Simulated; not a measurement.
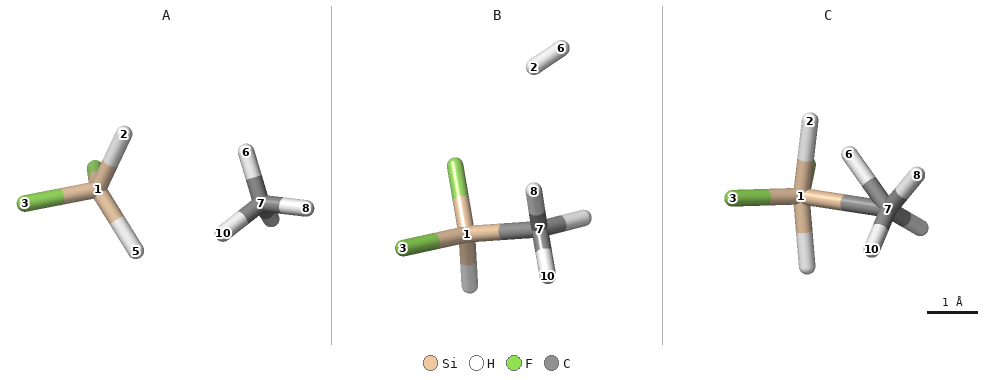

Three geometries of CH₆F₂Si: a saddle point and the two minima that it joins, in shuffled order. Style: stick. Shown at a tilt. Sticks join atoms that are closer than about 1.2 times the sum of their covalent radii (a little more with hydrogen).

Stationary points at PBE0-D4/def2-TZVP, single-point energies with wB97M-V, CCSD(T)/CBS, wB97X-V, r2SCAN-D4 (def2-TZVPP where no basis is named). The energies are electronic, without zero-point or thermal terms, and both ends are the minima reached downhill from the saddle, with any fragments still in contact. CCSD(T)/CBS stands for a frozen-core estimate: MP2 correlation extrapolated from def2-TZVPP and def2-QZVPP, CCSD(T) minus MP2 from the smaller set.

**Identify the saddle point and describe the reaction.**

Frame C is the saddle point. Counted by bonded pieces, A holds CH₄ + SiH₂F₂ and B holds CH₄F₂Si + H₂. From A over the saddle to B, bonds form: C–Si (3.99 → 2.13 → 1.84 Å), H–H (2.88 → 1.11 → 0.75 Å). Bonds break: H–Si (1.47 → 1.66 → 3.68 Å), C–H (1.09 → 1.39 → 3.79 Å). The saddle has one imaginary mode, 1432i cm⁻¹. With wB97M-V the barrier is 72.0 kcal/mol from A and 69.9 kcal/mol from B, and B lies 2.1 kcal/mol above A.

```tsv
level	barrier from A (kcal/mol)	barrier from B (kcal/mol)	B less A (kcal/mol)
wB97M-V	72.0	69.9	2.1
CCSD(T)/CBS	74.0	71.4	2.6
wB97X-V	73.2	70.5	2.7
r2SCAN-D4	65.9	64.3	1.5
```

Against CCSD(T)/CBS, wB97X-V comes closest on the barrier from A (−0.8 kcal/mol) and r2SCAN-D4 misses most (−8.1 kcal/mol).

Limits of the set-up: the start holds two separate molecules, 2.9 Å apart at their closest, whose relative position is a soft coordinate.

Wall time of the runs with 10 atoms in the input, where recorded: r2SCAN-D4/def2-TZVPP (3 runs), 2 to 2.5 s each; wB97X-V/def2-TZVPP (3 runs), 3.9 to 4.4 s each; wB97M-V/def2-TZVPP (3 runs), 4.1 to 5.5 s each; PBE0-D4/def2-TZVP vibrational analysis (3 runs), 52 to 61 s each. They ran on 4 threads (processor not recorded). Each time covers all that its run computed. The program was a development build.
